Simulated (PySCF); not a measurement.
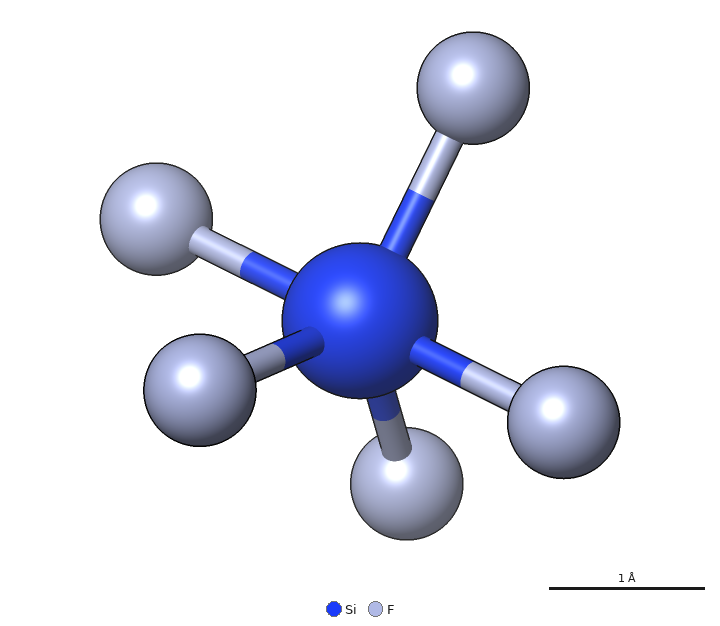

The picture shows a molecular structure as a ball-and-stick model. Every bond is drawn as one stick, whatever its order.

State: charge −1, singlet. The computed structure is the end point of a PBE/def2-SVPD optimisation.

Which formula does it have?

Answer. SiF5(-), 6 atoms: 1 silicon and 5 fluorine.

Count the bonded pairs by element.

Answer. 5 F–Si. Sticks follow a distance rule.

What is the point group of this geometry?

Answer. D3h.

Timing: the run behind this (6 atoms in its input) took 23 s of wall time on 4 threads (processor not recorded).
